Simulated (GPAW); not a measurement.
# The basis that the transmission of a Sn chain with a Ti atom bridging one bond needs, part 2 of 2

Wanted: the zero-bias transmission of a Sn chain with a Ti atom bridging one bond on a ladder of levels, with run times.

GPAW 26.7.0; GPAW LCAO, PAW setups; Landauer transmission from Green's functions with principal layers (ASE), zero bias.

So far, transmission at the Fermi level (one spin): step 2 (double-zeta polarised basis, PBE, GPAW) 1.68; step 3 (basis szp(dzp), PBE, GPAW) 1.68; step 4 (basis sz(dzp), PBE, GPAW) 1.57; step 5 (LDA) 1.73.

### Step 8. Potential alignment off, grid spacing 0.16

Without the shift, lead and junction are matched by their Fermi levels alone. The real-space grid carries density and potential; a coarse one breaks translation symmetry along the lead and scatters electrons that should pass.

This step: GPAW LCAO, PAW setups; Landauer transmission from Green's functions with principal layers (ASE), zero bias (GPAW 26.7.0).

The input, run.py:

```python
import json
import numpy as np
from ase import Atoms
from ase.transport.calculators import TransportCalculator
from gpaw import GPAW, FermiDirac
from gpaw.lcao.tools import get_lcao_hamiltonian
from scipy.linalg import eigh

# The junction with lead layers at both ends, along the third cell vector
device = Atoms(
    ['Sn', 'Sn', 'Sn', 'Sn', 'Sn', 'Ti', 'Sn', 'Sn', 'Sn', 'Sn', 'Sn'],
    positions=[
        [4.50000, 4.50000, 1.37500],
        [4.50000, 4.50000, 4.12500],
        [4.50000, 4.50000, 6.87500],
        [4.50000, 4.50000, 9.62500],
        [4.50000, 4.50000, 12.37500],
        [6.50263, 4.50000, 13.85000],
        [4.50000, 4.50000, 15.32500],
        [4.50000, 4.50000, 18.07500],
        [4.50000, 4.50000, 20.82500],
        [4.50000, 4.50000, 23.57500],
        [4.50000, 4.50000, 26.32500]],
    cell=[[9.0, 0.0, 0.0], [0.0, 9.0, 0.0], [0.0, 0.0, 27.7]],
    pbc=True)

# One principal layer of the lead: the first 3 atoms of the device
lead = Atoms(
    ['Sn', 'Sn', 'Sn'],
    positions=[
        [4.50000, 4.50000, 1.37500],
        [4.50000, 4.50000, 4.12500],
        [4.50000, 4.50000, 6.87500]],
    cell=[[9.0, 0.0, 0.0], [0.0, 9.0, 0.0], [0.0, 0.0, 8.25]],
    pbc=True)

settings = dict(mode='lcao', basis='dzp', xc='PBE', h=0.16,
                occupations=FermiDirac(0.1), maxiter=250,
                mixer=dict(beta=0.1, nmaxold=8, weight=100.0),
                convergence=dict(density=0.0001))
energies = np.arange(-3, 3 + 1e-9, 0.075)
eta = 0.0001
n1, n2 = 1, 1
# k and -k transmit alike, so half of the mesh across the current serves
mesh = [(i, j) for i in range(n1) for j in range(n2) if (i, j) <= (-i % n1, -j % n2)]
weights = np.array([1 if (i, j) == (-i % n1, -j % n2) else 2 for i, j in mesh]) / (n1 * n2)

# [... helper functions left out ...]
fermi_lead = ground_state(lead, (1, 1, 14), 'lead.txt')
fermi_device = ground_state(device, (1, 1, 3), 'device.txt')
# [... loop over the mesh left out, but for ...]
        # Lead and device are aligned by their Fermi levels alone
        shift = 0.0
# [...]
kT = 8.617333e-5 * 500
bias = [0.1, 0.2, 0.5, 1.0, 1.5, 2.0]
# [... integrals and printing left out ...]
```

Started as:

```
$ OMP_NUM_THREADS=1 OPENBLAS_NUM_THREADS=1 python run.py
```

What it wrote:

```text
basis functions: device 259, principal layer 69
Fermi level: lead -2.9468 eV, device -2.6450 eV; lead shifted by 0.0000 eV
largest coupling past the next layer 3.84e-07 eV, largest misfit of the first layer 0.087 eV
  E-E_F (eV)   T (one spin)  [channel counts left out]
    -3.000    1.9350e-08
    -2.925    2.4713e-08
    -2.850    5.2650e-08
    -2.775    2.8602e-07
    -2.700    1.1526e-03
    -2.625    9.7649e-01
    -2.550    9.9879e-01
    -2.475    9.9731e-01
    -2.400    9.9123e-01
    -2.325    9.8404e-01
    -2.250    9.7666e-01
    -2.175    9.6935e-01
    -2.100    9.6212e-01
    -2.025    9.5492e-01
    -1.950    9.4763e-01
    -1.875    9.4011e-01
[...]
2.475    2.2023e+00
     2.550    2.1728e+00
     2.625    2.1433e+00
     2.700    2.1145e+00
     2.775    2.0866e+00
     2.850    2.0597e+00
     2.925    2.0336e+00
     3.000    2.0081e+00
conductance at 500 K: 1.645 G0 a cell; thermopower 16.39 uV/K
current from the zero-bias T(E) at 0.1 V: 12.726 uA
current from the zero-bias T(E) at 0.2 V: 25.338 uA
current from the zero-bias T(E) at 0.5 V: 61.7 uA
current from the zero-bias T(E) at 1.0 V: 120.63 uA
current from the zero-bias T(E) at 1.5 V: 176.15 uA
current from the zero-bias T(E) at 2.0 V: 224.21 uA
```

Elapsed: 2.7 min, on 1 thread of Arm Neoverse N1, shared host; peak memory 1.8 GiB.

Numbers from this step:

```
conductance                                    : 1.645 G₀
largest coupling past the next principal layer : 3.84e-7 eV
largest misfit of the first principal layer    : 0.08716 eV
shift that aligns the lead                     : 0 eV
transmission at the Fermi level (one spin)     : 1.670
```

One spin. Transmission, zone mean against energy, zero at the Fermi level:

| energy (eV) | transmission, zone mean |
| --- | --- |
| -3.000 | 1.9e-8 |
| -2.475 | 0.997 |
| -2.025 | 0.955 |
| -1.500 | 0.891 |
| -0.975 | 0.611 |
| -0.525 | 2.09 |
| 0.000 | 1.67 |
| 0.375 | 1.16 |
| 0.525 | 0.894 |
| 0.975 | 2.34 |
| 1.275 | 2.63 |
| 1.500 | 2.21 |
| 2.025 | 2.30 |
| 2.100 | 2.30 |
| 2.475 | 2.20 |
| 3.000 | 2.01 |

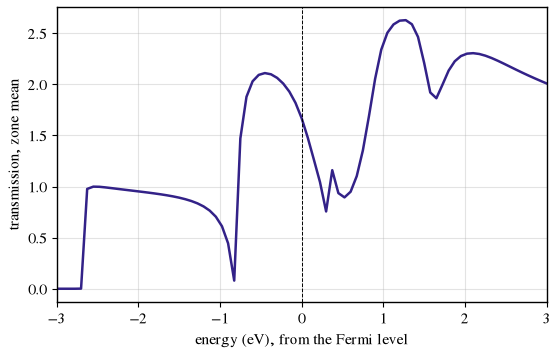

Transmission, zone mean against energy.

Not self-consistent under bias; the bias window is split evenly. Current through one cell, from the zero-bias transmission against bias:

| bias (V) | current through one cell, from the zero-bias transmission (μA) |
| --- | --- |
| 0.100 | 12.7 |
| 0.200 | 25.3 |
| 0.500 | 61.7 |
| 1.000 | 121 |
| 1.500 | 176 |
| 2.000 | 224 |

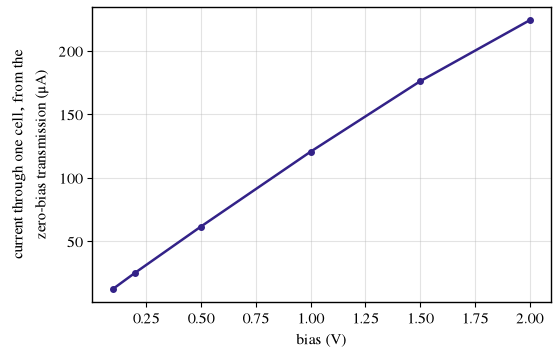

Current through one cell, from the zero-bias transmission, plotted against bias.

The transmission of the three most open eigenchannels by energy, zero at the Fermi level:

| energy (eV) | channel 1 | channel 2 | channel 3 |
| --- | --- | --- | --- |
| -3.000 | 1.9e-8 | 0 | 0 |
| -2.475 | 0.997 | 0 | 0 |
| -2.025 | 0.955 | 0 | 0 |
| -1.500 | 0.891 | 0 | 0 |
| -0.975 | 0.611 | 1.3e-11 | 1.0e-11 |
| -0.525 | 0.969 | 0.853 | 0.270 |
| 0.000 | 0.825 | 0.721 | 0.124 |
| 0.525 | 0.636 | 0.151 | 0.107 |
| 0.975 | 0.932 | 0.790 | 0.617 |
| 1.500 | 0.984 | 0.884 | 0.342 |
| 2.025 | 0.929 | 0.873 | 0.498 |
| 2.475 | 0.924 | 0.908 | 0.371 |
| 3.000 | 0.982 | 0.928 | 0.0982 |

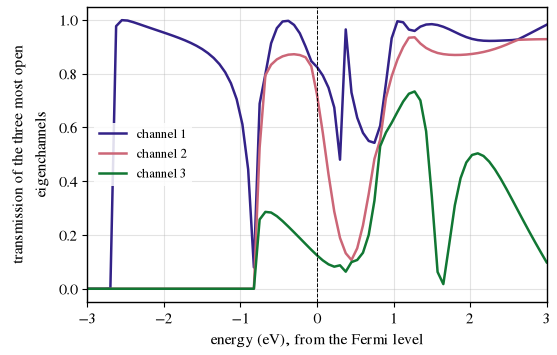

Transmission of the three most open eigenchannels, plotted against energy.

The conductance, 1.64 G₀, lies 0.5 % below that of the dzp run.

### Step 9. Temperature 30

Temperature enters only through the Fermi window.

run.py: that of step 8 with these lines changed.

```diff
@@ -36,3 +36,3 @@
 
-settings = dict(mode='lcao', basis='dzp', xc='PBE', h=0.16,
+settings = dict(mode='lcao', basis='dzp', xc='PBE', h=0.2,
                 occupations=FermiDirac(0.1), maxiter=250,
@@ -51,6 +51,6 @@
 # [... loop over the mesh left out, but for ...]
-        # Lead and device are aligned by their Fermi levels alone
-        shift = 0.0
+        # Shift the lead onto the potential of the device's first layer
+        shift = ((H[:, 0, 0] - H0[:, 0, 0]) / S0[0, 0]).real.mean()
 # [...]
-kT = 8.617333e-5 * 500
+kT = 8.617333e-5 * 30
 bias = [0.1, 0.2, 0.5, 1.0, 1.5, 2.0]
```

What it wrote:

```text
basis functions: device 259, principal layer 69
Fermi level: lead -2.9469 eV, device -2.6452 eV; lead shifted by 0.0170 eV
largest coupling past the next layer 3.84e-07 eV, largest misfit of the first layer 0.070 eV
  E-E_F (eV)   T (one spin)  [channel counts left out]
    -3.000    1.9369e-08
    -2.925    2.2969e-08
    -2.850    4.4409e-08
    -2.775    1.9055e-07
    -2.700    3.2130e-05
    -2.625    9.3685e-01
    -2.550    9.9432e-01
    -2.475    9.9911e-01
    -2.400    9.9453e-01
    -2.325    9.8748e-01
    -2.250    9.7977e-01
    -2.175    9.7195e-01
    -2.100    9.6418e-01
    -2.025    9.5643e-01
    -1.950    9.4861e-01
    -1.875    9.4058e-01
[...]
2.475    2.2078e+00
     2.550    2.1763e+00
     2.625    2.1433e+00
     2.700    2.1101e+00
     2.775    2.0781e+00
     2.850    2.0487e+00
     2.925    2.0233e+00
     3.000    2.0021e+00
conductance at 30 K: 1.6796 G0 a cell; thermopower 1.028 uV/K
current from the zero-bias T(E) at 0.1 V: 12.95 uA
current from the zero-bias T(E) at 0.2 V: 25.755 uA
current from the zero-bias T(E) at 0.5 V: 62.168 uA
current from the zero-bias T(E) at 1.0 V: 120.62 uA
current from the zero-bias T(E) at 1.5 V: 178.25 uA
current from the zero-bias T(E) at 2.0 V: 224.15 uA
```

Wall time 1.9 min (1 thread); peak memory 1 GiB.

Numbers from this step:

* conductance: 1.680 G₀
* largest misfit of the first principal layer: 0.06993 eV
* shift that aligns the lead: 0.01696 eV
* transmission at the Fermi level (one spin): 1.681

One spin. Transmission, zone mean against energy, zero at the Fermi level:

| energy (eV) | transmission, zone mean |
| --- | --- |
| -3.0000 | 1.9e-8 |
| -2.7750 | 1.9e-7 |
| -2.4750 | 0.999 |
| -2.2500 | 0.980 |
| -2.0250 | 0.956 |
| -1.7250 | 0.923 |
| -1.5000 | 0.890 |
| -1.2750 | 0.833 |
| -0.9750 | 0.610 |
| -0.7500 | 1.67 |
| -0.5250 | 2.07 |
| -0.4500 | 2.11 |
| -0.2250 | 2.01 |
| 0.0000 | 1.68 |
| 0.2250 | 1.03 |
| 0.3750 | 1.14 |
| 0.5250 | 0.893 |
| 0.7500 | 1.36 |
| 0.9750 | 2.34 |
| 1.2750 | 2.62 |
| 1.5000 | 2.21 |
| 1.7250 | 1.99 |
| 2.0250 | 2.30 |
| 2.1000 | 2.30 |
| 2.2500 | 2.28 |
| 2.4750 | 2.21 |
| 2.7750 | 2.08 |
| 3.0000 | 2.00 |

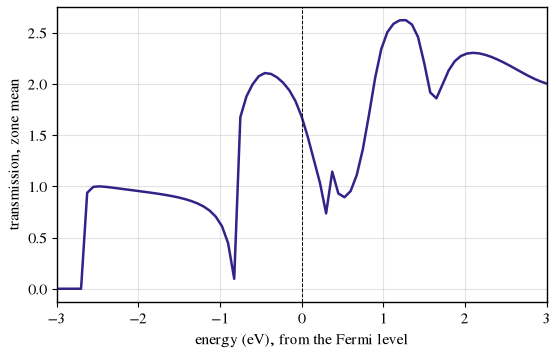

Transmission, zone mean, plotted against energy.

Not self-consistent under bias; the bias window is split evenly. Table of current through one cell, from the zero-bias transmission by bias:

| bias (V) | current through one cell, from the zero-bias transmission (μA) |
| --- | --- |
| 0.100 | 12.9 |
| 0.200 | 25.8 |
| 0.500 | 62.2 |
| 1.000 | 121 |
| 1.500 | 178 |
| 2.000 | 224 |

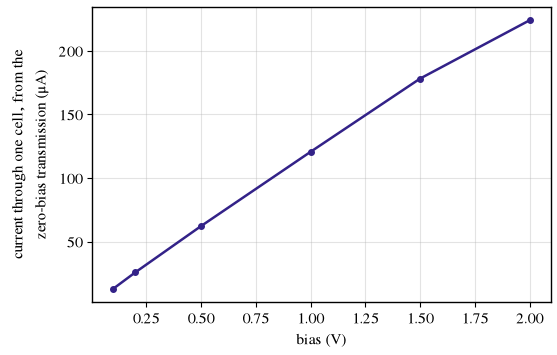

Current through one cell, from the zero-bias transmission, plotted against bias.

The transmission of the three most open eigenchannels by energy, zero at the Fermi level:

| energy (eV) | channel 1 | channel 2 | channel 3 |
| --- | --- | --- | --- |
| -2.7750 | 1.9e-7 | 0 | 0 |
| -2.4750 | 0.999 | 0 | 0 |
| -2.2500 | 0.980 | 0 | 0 |
| -2.0250 | 0.956 | 0 | 0 |
| -1.7250 | 0.923 | 0 | 0 |
| -1.5000 | 0.890 | 0 | 0 |
| -1.2750 | 0.833 | 0 | 0 |
| -0.9750 | 0.610 | 1.0e-11 | 8.4e-12 |
| -0.7500 | 0.751 | 0.654 | 0.269 |
| -0.5250 | 0.961 | 0.845 | 0.268 |
| -0.2250 | 0.947 | 0.874 | 0.190 |
| 0.0000 | 0.821 | 0.733 | 0.127 |
| 0.2250 | 0.665 | 0.284 | 0.0829 |
| 0.5250 | 0.634 | 0.152 | 0.107 |
| 0.7500 | 0.547 | 0.487 | 0.329 |
| 0.9750 | 0.926 | 0.794 | 0.618 |
| 1.2750 | 0.960 | 0.935 | 0.726 |
| 1.5000 | 0.984 | 0.878 | 0.344 |
| 1.7250 | 0.965 | 0.866 | 0.162 |
| 2.0250 | 0.928 | 0.878 | 0.490 |
| 2.2500 | 0.920 | 0.892 | 0.470 |
| 2.4750 | 0.922 | 0.907 | 0.379 |
| 2.7750 | 0.938 | 0.926 | 0.214 |
| 3.0000 | 0.983 | 0.928 | 0.0907 |

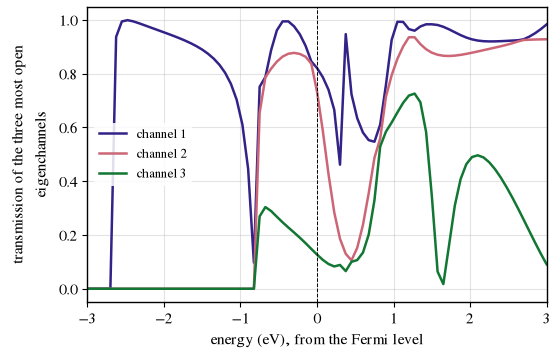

Transmission of the three most open eigenchannels against energy.

With these changes, and at 30 K in place of 500 K, the conductance is 1.68 G₀ against 1.65 in the dzp run; T at the Fermi level, which temperature doesn't enter, is 1.68 against 1.68.

### Step 10. Results

```
conductance                                        : 1.65 G₀
transmission at the Fermi level, mean of the spins : 1.68
```

In words: In the dzp basis the junction conducts 1.65 G₀ at 500 K, with T = 1.68 a spin at the Fermi level; the sz basis reaches that conductance within 10 %. At the Fermi level the three most open eigenchannels pass 0.82, 0.73 and 0.13. Measured against the first run (dzp), the nearest curve is that of dzp-LDA (r.m.s. 0.082) and the farthest that of sz (0.25). Over the compared runs wall time goes from 46 s (sz) to 105 s (dzp), on a shared host. The geometry was built from estimated bond lengths and not relaxed, so the numbers describe this model structure. The run had no spin polarisation, so a magnetic state, which chains and small molecules with open shells often have, wasn't tested. Spin-orbit coupling is left out, which matters for the heavy atoms here. An evenly spaced straight chain is an idealisation: free chains tend to dimerise, zigzag or, where a band edge lies near the Fermi level, turn magnetic. The currents use the zero-bias T(E) throughout, which holds only while the bias is small against the distance to the nearest feature. The thermopower isn't quoted: it samples T(E) farther from the Fermi level than the conductance does, and the energy grid wasn't tested for it.

[Logs are printed without paths, hosts, clocks, repeated set-up lines and the standing remarks that a program may print on its own settings, such as how far it seeks lower states.]

[Hosts, paths, dates, database ids (printed as entryN), source tags and the programs' standing remarks are cut or masked in the printed files.]
